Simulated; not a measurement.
System: B₂WO₅, space group F-43m, 8 atoms in the cell.

```xyz
8
Lattice="0.0000 3.7263 3.7263 3.7263 0.0000 3.7263 3.7263 3.7263 0.0000" Properties=species:S:1:pos:R:3 pbc="T T T"
B     5.5895    5.5895    5.5895
B     1.8632    1.8632    1.8632
W     0.0000    0.0000    0.0000
O     2.7002    1.0261    2.7002
O     1.0261    1.0261    1.0261
O     1.0261    2.7002    2.7002
O     2.7002    2.7002    1.0261
O     3.7263    3.7263    3.7263
```

Level of theory: DFT PBE, scalar-relativistic, plane waves, PAW, no spin polarisation, 8×8×8 k mesh, 420 eV cutoff, Gaussian smearing of 0.01 eV.

Predict the main features of the band structure. The path is Γ–X–U|K–Γ–L–W–X.

A semiconductor. The gap along this path is 0.17 eV, from the valence-band top at W to the conduction-band bottom at X; the smallest direct gap, at W, is only slightly larger at 0.21 eV. The top valence level at W is a single band, not degenerate (spin aside). The top valence band spans 0.5 eV and the lowest conduction band 0.6 eV. The direct gaps are 0.27 eV at X, 1.21 eV at Γ and 1.12 eV at L.

The structure is an invented one, so it need not be a known or stable phase. Spin-orbit coupling is left out, which matters for W.

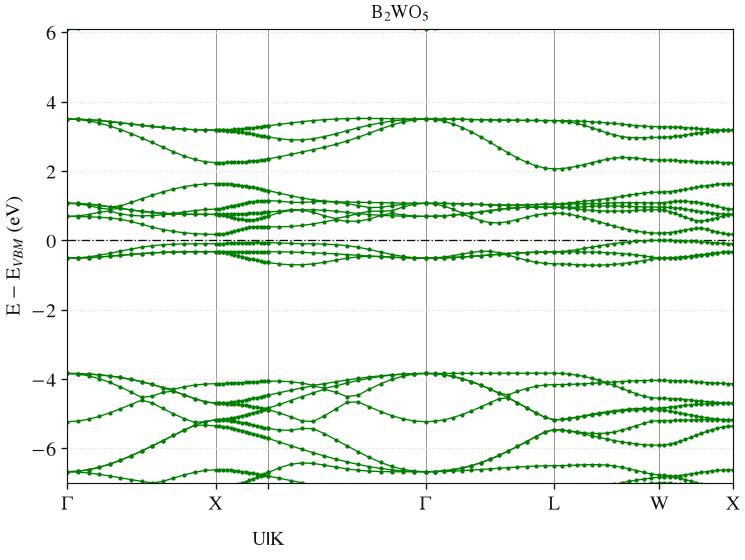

Band structure. Energies are counted from the top of the valence band.

Run time: the PBE single point behind this (8 atoms in its input) took 66 s of wall time on one thread of Intel Xeon 6975P-C (Granite Rapids), with a peak memory of 0.6 GiB. The command was `dft run input.yaml --threads 1 --pin off --max-ram 2048MiB --backend cpu --events-out ev --progress --plain --runs-dir out`. The host was shared with other jobs. The program was a development build.
